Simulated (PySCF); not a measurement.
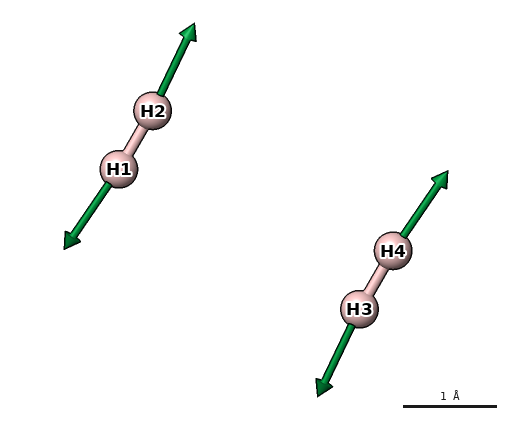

Arrows show the forces on the atoms, 3 Å of arrow for 1 eV/Å; forces under a tenth of the largest aren't drawn. Level of theory: RHF/aug-cc-pVDZ (PySCF).

List the force components in the frame of the picture (x right, y up, z towards the viewer), in eV/Å.

```json
{"atom": "H1", "Fx": "−0.16", "Fy": "−0.24", "Fz": "−0.06"}
{"atom": "H2", "Fx": "0.13", "Fy": "0.26", "Fz": "0.06"}
{"atom": "H3", "Fx": "−0.13", "Fy": "−0.26", "Fz": "−0.06"}
{"atom": "H4", "Fx": "0.16", "Fy": "0.24", "Fz": "0.06"}
```
